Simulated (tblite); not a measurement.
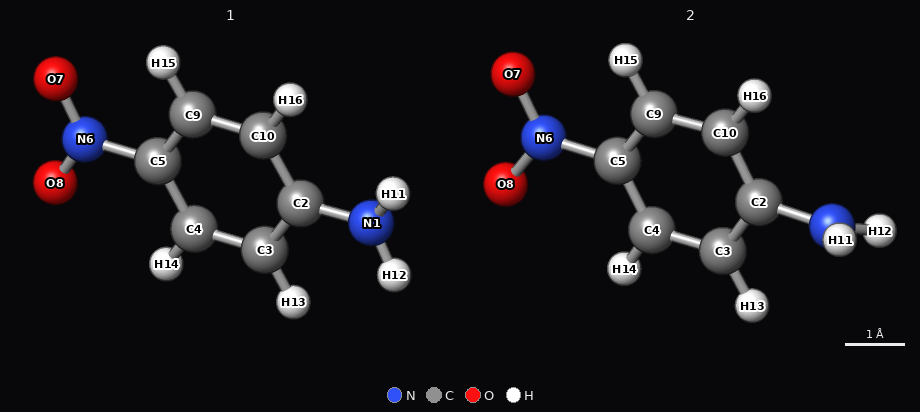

Two geometries of C6H6N2O2, drawn at one scale. One is the start of a relaxation, the other its converged end. A ball-and-stick model, seen at a tilt.

Computed with tblite 0.8.0, GFN2-xTB geometry optimisation, gas phase. 

**Which of the two is the end point?**

Structure 1 is the relaxed one. Over 49 geometry steps the energy falls by 38.9 kcal/mol. The atom that moves furthest after the best rigid fit is H12 (0.96 Å). By element the largest moves are H 0.96 Å, O 0.21 Å, N 0.10 Å, C 0.09 Å. Among the contacts that change: N6–O8 1.395 → 1.218 Å, N1–C2 1.429 → 1.357 Å, N1–H12 1.070 → 1.004 Å, N6–O7 1.268 → 1.218 Å. Bond angles that change, for instance: O7–N6–O8 119.3° → 124.1°, C5–C9–C10 123.1° → 119.8°, C9–C10–H16 123.3° → 120.2°. Among other motions, torsion angles change about N1–C2 by about 65°. The run took 0.34 s on 1 thread of Arm Neoverse V1, with other jobs on the host.
